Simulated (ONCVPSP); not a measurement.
Tc: pseudopotential generation

- system: technetium (Tc, Z = 43), core [Kr], reference valence 4d6 5s1, valence charge 7.
- method: ONCV potential, PBEsol, scalar-relativistic, made with ONCVPSP 4.0.1

**The input**
```
# ATOM AND REFERENCE CONFIGURATION
# atsym  z   nc   nv     iexc    psfile
  Tc 43.00    8    2  -116133      upf
#
#   n    l    f
    1    0    2.00
    2    0    2.00
    2    1    6.00
    3    0    2.00
    3    1    6.00
    3    2   10.00
    4    0    2.00
    4    1    6.00
    4    2    6.00
    5    0    1.00
#
# PSEUDOPOTENTIAL AND OPTIMIZATION
# lmax
    2
#
#   l,   rc,      ep,       ncon, nbas, qcut
    0    2.35    0.00    4    7    2.50
    1    2.20    0.11    4    8    3.60
    2    1.35    0.00    3    6    7.90
#
# LOCAL POTENTIAL
# lloc, lpopt,  rc(5),   dvloc0
    4    5    0.90    2.00
#
# VANDERBILT-KLEINMAN-BYLANDER PROJECTORs
# l, nproj, debl
    0    3    1.50
    1    2    2.10
    2    2    1.80
#
# MODEL CORE CHARGE
# icmod, fcfact, rcfact
    3    2.25    1.00
#
# LOG DERIVATIVE ANALYSIS
# epsh1, epsh2, depsh
   -2.00    5.00    0.02
#
# OUTPUT GRID
# rlmax, drl
    6.00    0.01
#
# TEST CONFIGURATIONS
# ncnf
    4
# nvcnf
#   n    l    f
    2
    4    2    5.00
    5    0    2.00
#
    2
    4    2    5.00
    5    0    1.00
#
    2
    4    2    5.00
    5    0    0.00
#
    3
    4    2    5.00
    5    0    0.00
    5    1    2.00
#
```

Launched with:
```bash
oncvpsp.x < Tc.dat > Tc.out
```

**Output (extracts)**
```
ONCVPSP  (Optimized Norm-Conservinng Vanderbilt PSeudopotential)
scalar-relativistic version 4.0.1

#   n    l    f        energy (Ha)
    1    0    2.00    -7.6632851E+02
    2    0    2.00    -1.0923473E+02
    2    1    6.00    -9.7770970E+01
    3    0    2.00    -1.8918634E+01
    3    1    6.00    -1.5156105E+01
    3    2   10.00    -9.0619771E+00
    4    0    2.00    -2.5827354E+00
    4    1    6.00    -1.5585669E+00
    4    2    6.00    -1.6497196E-01
    5    0    1.00    -1.5440371E-01

Reference configufation results
  iterations    30
  all-electron total energy (Ha)   -4.28337679D+03

Begin loop to  construct optimized pseudo wave functions
and semi-local pseudopoentials for all angular momenta

   Wellstate for l =  0  n =  7
     eigenvalue =   1.3456
     asymptotic potential =   1.8456
     half-point radius =  5.4579

   Wellstate for l =  0  n =  7
     eigenvalue =   2.8456
     asymptotic potential =   3.3456
     half-point radius =  3.8628

Calculating optimized projector #   1

 for l=   0

    Fraction of norm inside rc  0.191420
    Optimizing pswf for qcut=   2.50 a_B^-1,  ecut=   3.13 Ha
    Residual kinetic energy error=  5.80D-04 Ha

    Energy error per electron        Cutoff
         Ha          eV             Ha
         0.01000     0.27211        1.68
         0.00100     0.02721        2.84
         0.00010     0.00272       11.26
         0.00001     0.00027       22.34

Calculating optimized projector #   2

 for l=   0

    Fraction of norm inside rc  0.135608
    Optimizing pswf for qcut=   2.50 a_B^-1,  ecut=   3.13 Ha
    Residual kinetic energy error=  2.69D-02 Ha

    Energy error per electron        Cutoff
         Ha          eV             Ha
         0.01000     0.27211        6.68
         0.00100     0.02721       27.12
         0.00010     0.00272       32.48
         0.00001     0.00027       43.22

Calculating optimized projector #   3

 for l=   0

    Fraction of norm inside rc  0.150576
    Optimizing pswf for qcut=   2.50 a_B^-1,  ecut=   3.13 Ha
    Residual kinetic energy error=  3.10D-01 Ha

    Energy error per electron        Cutoff
         Ha          eV             Ha
         0.01000     0.27211        9.12
         0.00100     0.02721       38.79
         0.00010     0.00272       45.09
         0.00001     0.00027       63.60

   Wellstate for l =  1  n =  5
     eigenvalue =   0.1100
     asymptotic potential =   0.6100
     half-point radius =  4.7048

   Wellstate for l =  1  n =  7
     eigenvalue =   2.2100
     asymptotic potential =   2.7100
     half-point radius =  4.5737

Calculating optimized projector #   1

 for l=   1

    Fraction of norm inside rc  0.123678
    Optimizing pswf for qcut=   3.60 a_B^-1,  ecut=   6.48 Ha
    Residual kinetic energy error=  7.60D-03 Ha

    Energy error per electron        Cutoff
         Ha          eV             Ha
         0.01000     0.27211        5.76
         0.00100     0.02721       35.77
         0.00010     0.00272       43.60
         0.00001     0.00027       65.29

Calculating optimized projector #   2

 for l=   1

    Fraction of norm inside rc  0.147007
    Optimizing pswf for qcut=   3.60 a_B^-1,  ecut=   6.48 Ha
    Residual kinetic energy error=  3.33D-02 Ha

    Energy error per electron        Cutoff
         Ha          eV             Ha
         0.01000     0.27211        9.02
         0.00100     0.02721       46.39
         0.00010     0.00272       56.80
         0.00001     0.00027       74.74

   Wellstate for l =  2  n =  5
     eigenvalue =   1.6350
     asymptotic potential =   2.1350
     half-point radius =  2.6811

Calculating optimized projector #   1

 for l=   2

    Fraction of norm inside rc  0.339755
    Optimizing pswf for qcut=   7.89 a_B^-1,  ecut=  31.12 Ha
    Residual kinetic energy error=  1.98D-05 Ha

    Energy error per electron        Cutoff
         Ha          eV             Ha
         0.01000     0.27211       17.09
         0.00100     0.02721       22.92
         0.00010     0.00272       27.85
         0.00001     0.00027       36.82

Calculating optimized projector #   2

 for l=   2

    Fraction of norm inside rc  0.178087
    Optimizing pswf for qcut=   7.89 a_B^-1,  ecut=  31.12 Ha
    Residual kinetic energy error=  7.96D-05 Ha

    Energy error per electron        Cutoff
         Ha          eV             Ha
         0.01000     0.27211       18.94
         0.00100     0.02721       25.17
         0.00010     0.00272       30.68
         0.00001     0.00027       51.20

Construct Vanderbilt / Kleinmman-Bylander projectors

B matrix Hermiticity error, ll=   0
   1   2   -5.5636E-05
   1   3   -1.3566E-04
   2   3   -8.2528E-05

  Orthonormal projector coefficients -2.0069E+01  9.9224E+00  1.0660E+00

B matrix Hermiticity error, ll=   1
   1   2   -9.1170E-05

  Orthonormal projector coefficients  1.7514E+01  2.9323E+00

B matrix Hermiticity error, ll=   2
   1   2    2.1100E-04

  Orthonormal projector coefficients  4.7861E+00  6.9793E-01

Model core correction analysis
  based on d2Exc/dn_idn_j

d2excae - all-electron derivatives

   -1.776955D-02   -1.044904D-02
   -1.044486D-02   -2.913235D-02

d2excps - pseudofunction derivatives with no core correction

   -3.105119D-02   -1.185732D-02
   -1.185266D-02   -2.960017D-02

rms 2nd derivative error    6.719111E-03

rmatch, rhocmatch    1.5911    1.3154

Teter function model core charge with specified parameters

d2excps - pseudofunction derivatives with core correction

   -2.834700D-02   -1.179890D-02
   -1.179425D-02   -2.962973D-02

rms 2nd derivative error    5.379889E-03

Pseudoatom total energy  -11.539603

Diagnostic tests using Vanderbilt-Kleinman-Bylander pseudopotentials
  1 or more projectors used as specified by nproj input data

   l    rcore       rmatch      e in        delta e   norm test  slope test

   0   2.3614359   2.4331342  -0.1544037  -0.0000000   1.0000180   1.0000136
   0   2.3614359   2.4331342   1.3455963   0.0000014   1.0001627   1.0001627
   0   2.3614359   2.4331342   2.8455963   0.0000203   1.0002053   1.0002053

   1   2.2110490   2.2781813   0.1100000   0.0000042   1.0002298   1.0002298
run_diag: lschvkbbe ERROR   2   2   1  60  2.21000000E+00  1.93900000E+00
   1   2.2110490   2.2781813   2.2100000  -0.2710000   0.0569067   0.0904578

   2   1.3538294   1.3949346  -0.1649720  -0.0000001   1.0000617   0.9999253
   2   1.3538294   1.3949346   1.6350280   0.0000231   1.0002886   1.0002886

 Testing for bound ghosts
   n   l    E NL Schr. Eq   E Basis Diag.   E Cutoff

       0                      -12.189504     46.57  WARNING - GHOST(-)
       0                       -2.182034     46.57  WARNING - GHOST(-)
   1   0       -0.154404       -0.145563     46.57

       1                       -1.021560     61.07  WARNING - GHOST(-)
   2   1       -0.034382        0.018873     61.07

   3   2       -0.164972       -0.139244     99.83

 Testing for highly-localized positive-energy ghosts
       l    <radius>/rc     E Basis Diag.   E Cutoff

       0        0.232699        7.155887     46.57  WARNING - GHOST(+)

       1        0.816636       12.375116     61.07  WARNING - GHOST(+)

Test configuration 0

   n   l     f        eae           eps        diff
   1   0  2.0000 -766.32851497
   2   0  2.0000 -109.23473285
   2   1  6.0000  -97.77096990
   3   0  2.0000  -18.91863410
   3   1  6.0000  -15.15610494
   3   2 10.0000   -9.06197710
   4   0  2.0000   -2.58273541
   4   1  6.0000   -1.55856687
   4   2  6.0000   -0.16497196   -0.16497207   -1.11D-07
   5   0  1.0000   -0.15440371   -0.15440372   -9.88D-09

    Total energies and differences
      AE_ref= -4.28337679D+03  AE_tst= -4.28337679D+03  dif=  0.00D+00
      PS_ref= -1.15396029D+01  PS_tst= -1.15396029D+01  dif= -1.78D-15
      PSP excitation error=  1.78D-15

Test configuration 1

   n   l     f        eae           eps        diff
   1   0  2.0000 -766.44335260
   2   0  2.0000 -109.35741242
   2   1  6.0000  -97.89309351
   3   0  2.0000  -19.03907453
   3   1  6.0000  -15.27656580
   3   2 10.0000   -9.18308185
   4   0  2.0000   -2.69432318
   4   1  6.0000   -1.66476089
   4   2  5.0000   -0.24514191   -0.24898289   -3.84D-03
   5   0  2.0000   -0.18674847   -0.18569773    1.05D-03

    Total energies and differences
      AE_ref= -4.28337679D+03  AE_tst= -4.28334315D+03  dif=  3.36D-02
      PS_ref= -1.15396029D+01  PS_tst= -1.15038582D+01  dif=  3.57D-02
      PSP excitation error= -2.10D-03

Test configuration 2

   n   l     f        eae           eps        diff
   1   0  2.0000 -766.72302414
   2   0  2.0000 -109.63392565
   2   1  6.0000  -98.16980861
   3   0  2.0000  -19.31625936
   3   1  6.0000  -15.55373531
   3   2 10.0000   -9.46001777
   4   0  2.0000   -2.97282263
   4   1  6.0000   -1.94378563
   4   2  5.0000   -0.51876032   -0.52163094   -2.87D-03
   5   0  1.0000   -0.42007012   -0.41897150    1.10D-03

    Total energies and differences
      AE_ref= -4.28337679D+03  AE_tst= -4.28304194D+03  dif=  3.35D-01
      PS_ref= -1.15396029D+01  PS_tst= -1.12036431D+01  dif=  3.36D-01
      PSP excitation error= -1.10D-03

Test configuration 3

   n   l     f        eae           eps        diff
   1   0  2.0000 -767.04442633
   2   0  2.0000 -109.95079525
   2   1  6.0000  -98.48696843
   3   0  2.0000  -19.63370695
   3   1  6.0000  -15.87115593
   3   2 10.0000   -9.77713789
   4   0  2.0000   -3.29052546
   4   1  6.0000   -2.26147630
   4   2  5.0000   -0.82656679   -0.82686565   -2.99D-04

    Total energies and differences
      AE_ref= -4.28337679D+03  AE_tst= -4.28249655D+03  dif=  8.80D-01
      PS_ref= -1.15396029D+01  PS_tst= -1.06601149D+01  dif=  8.79D-01
      PSP excitation error=  7.57D-04

Test configuration 4

   n   l     f        eae           eps        diff
   1   0  2.0000 -766.54533298
   2   0  2.0000 -109.45667567
   2   1  6.0000  -97.99237529
   3   0  2.0000  -19.13967081
   3   1  6.0000  -15.37711920
   3   2 10.0000   -9.28338747
   4   0  2.0000   -2.79658646
   4   1  6.0000   -1.76711549
   4   2  5.0000   -0.33971475   -0.34316921   -3.45D-03
   5   1  2.0000   -0.09893586   -0.09875035    1.86D-04

    Total energies and differences
      AE_ref= -4.28337679D+03  AE_tst= -4.28305701D+03  dif=  3.20D-01
      PS_ref= -1.15396029D+01  PS_tst= -1.12188639D+01  dif=  3.21D-01
      PSP excitation error= -9.52D-04
```

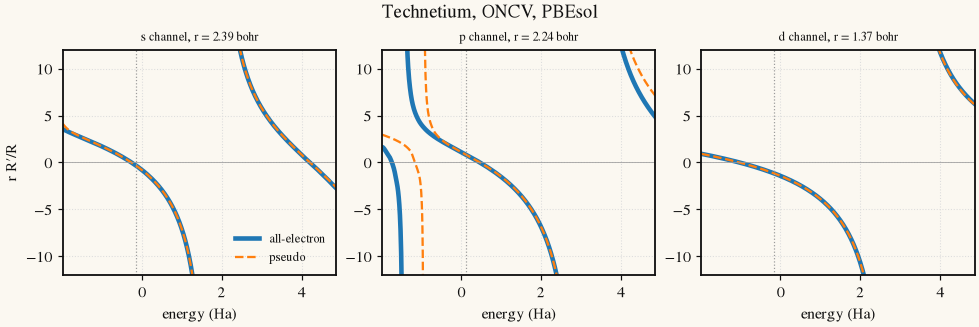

Fig. 1: Logarithmic derivatives r R′/R at the test radius against energy, all-electron atom (solid) and pseudo-atom (dashed). Here R(r) is the radial function. The dotted line marks the reference energy of the channel. Not drawn: f: not judged.

- Poles, where the radial function vanishes at the test radius: s: all-electron at 1.8 Ha, pseudo at 1.8 Ha; p: all-electron at -1.4 and 3.1 Ha, pseudo at -0.9 and 3.2 Ha; d: all-electron at 2.9 Ha, pseudo at 2.9 Ha.
- Zeros of the logarithmic derivative: s: all-electron -0.3 and 4.2 Ha, pseudo -0.3 and 4.2 Ha; p: all-electron -1.7 and 0.5 Ha, pseudo -1.2 and 0.5 Ha; d: all-electron -1.0 Ha, pseudo -1.0 Ha. The potential isn't sound: its ghost test gives GHOST(-) flagged for s at -331.7 eV, s at -59.4 eV, p at -27.8 eV; GHOST(+) flagged for s at 194.7 eV (flags above 300 eV left out).

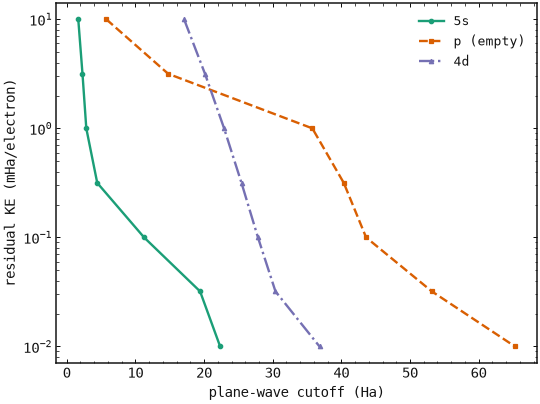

Fig. 2: Residual kinetic energy of the pseudo-waves (the first of each channel, and further valence shells) beyond the plane-wave cutoff, as the generator prints it.

- Cutoffs for the occupied states: 23 Ha for 1 mHa and 28 Ha for 0.1 mHa per electron. The first is set by 4d.
- Cutoffs for 1 mHa per electron: p (empty): 36 Ha; 4d: 23 Ha; 5s: 2.8 Ha.
- Hardest wave at 1 mHa per electron: p (empty), with rc = 2.20 bohr and qcut = 3.6 1/bohr. The optimisation minimises, but can't always remove, the kinetic energy above qcut²/2 = 6.5 Ha, and a larger rc would as a rule soften the wave at some cost in transferability.

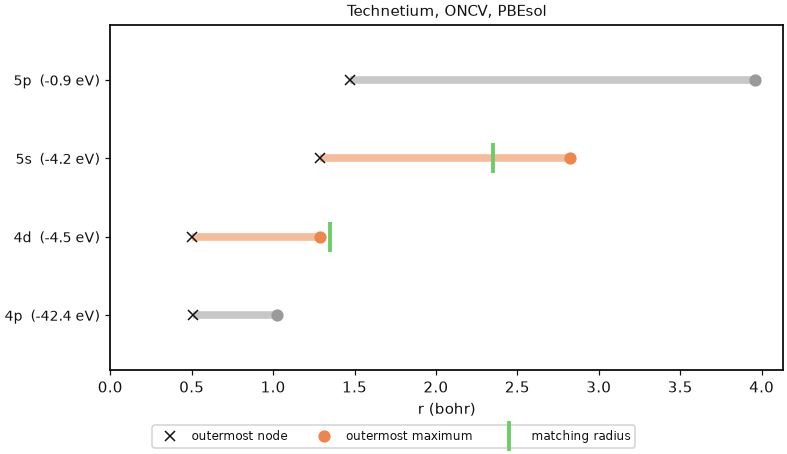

Fig. 3: Outer shells of the all-electron reference atom: each bar runs from the outermost node (or the nucleus) to the outermost maximum of u(r); the tick is the radius chosen for the pseudo-wave. Shells without a tick have no pseudo-wave of their own. Levels, nodes and maxima are from ld1.x, scalar-relativistic.

- Radii against the shells: 4d: 1.35 bohr, outside the maximum; 5s: 2.35 bohr, between node and maximum.

**Key numbers**

- outcome: generated, with a ghost state
- cutoffs needed: 23 Ha and 28 Ha (the cutoffs at which the residual kinetic energy of the hardest occupied pseudo-wave falls to 1 and 0.1 mHa per electron); the channels without a valence shell are harder: p needs 36 Ha for 1 mHa
- ghost test: GHOST(-) flagged for s at -331.7 eV, s at -59.4 eV, p at -27.8 eV; GHOST(+) flagged for s at 194.7 eV (flags above 300 eV left out)
- largest excitation error: -57 meV (all-electron minus pseudo) for 4d5 5s2, out of 4 test configurations
- rms error of d²Exc/dni dnj: 6.72 mHa without and 5.38 mHa with the model core
- range over which the phases arctan(r R′/R) at the test radius agree within 0.05 rad (a looser test near the poles than one of phase shifts): s: over the whole range computed; p: between about -0.6 and 4.7 Ha; d: over the whole range computed; f: not judged, local potential alone
- hardware: 1 CPU thread, shared host
- wall time: 4.5 s

**Remarks**

The potential has a bound ghost state, so it can't be used as it stands.
